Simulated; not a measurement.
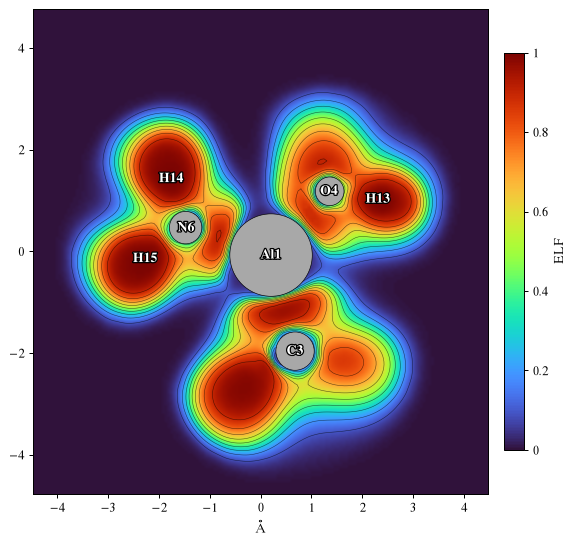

*CH6AlNO···CH4. Electron localisation function on the plane of atoms Al1, O4 and H13. Grey discs cover the atomic cores.*

The product side of a reaction path; geometry: PBE0-D4/def2-TZVP.

Computed with RKS PBE0-D4/def2-TZVPP.

```yaml
atoms:
  - { symbol: Al, position_ang: [-1.0644, 0.1792, -0.3055] }
  - { symbol: C, position_ang: [1.8339, 0.1858, 1.2520] }
  - { symbol: C, position_ang: [-0.1037, -0.3151, -1.9252] }
  - { symbol: O, position_ang: [-1.3218, 1.7934, 0.1761] }
  - { symbol: H, position_ang: [1.1269, -0.6078, 1.4999] }
  - { symbol: N, position_ang: [-1.8145, -1.0328, 0.7378] }
  - { symbol: H, position_ang: [2.5869, 0.2469, 2.0375] }
  - { symbol: H, position_ang: [1.3092, 1.1406, 1.1902] }
  - { symbol: H, position_ang: [2.3192, -0.0344, 0.3013] }
  - { symbol: H, position_ang: [0.2876, -1.3345, -1.8659] }
  - { symbol: H, position_ang: [0.7394, 0.3535, -2.1197] }
  - { symbol: H, position_ang: [-0.7573, -0.2707, -2.8021] }
  - { symbol: H, position_ang: [-1.0019, 2.5442, -0.3188] }
  - { symbol: H, position_ang: [-2.3584, -0.8218, 1.5582] }
  - { symbol: H, position_ang: [-1.7811, -2.0264, 0.5840] }
```

**Interpret the plot.**

The plane passes through Al, C, O, N and H nuclei. Al–O (1.70 Å): the ELF peaks at about 0.90 in the valence shell of O, 0.6 Å from its nucleus, and is about 0.40 at the midpoint. Al–N (1.77 Å): the ELF peaks at about 0.90 in the valence shell of N, 0.7 Å from its nucleus, and is about 0.65 at the midpoint. C–Al (1.95 Å): the ELF peaks at about 0.95 between the atoms, as expected for a polar covalent bond. O–H (0.95 Å): the ELF climbs to about 1 towards the hydrogen, as it does in any bond to H: a covalent bond by its length. N–H (1.01 Å): the ELF climbs to about 1 towards the hydrogen: an ordinary covalent bond to hydrogen. The ELF also peaks beside O4, away from the bonds: lone-pair regions.

A run of the PBE0-D4/def2-TZVPP calculation behind this (15 atoms in its input) took 1.9 s of wall time on 8 threads of Arm Neoverse V2. Command: `dft run in.yaml --threads 8 --pin off --events-out ev --progress --plain --max-ram 19148MiB`. The host was shared, so the time is rough. The program was a development build.
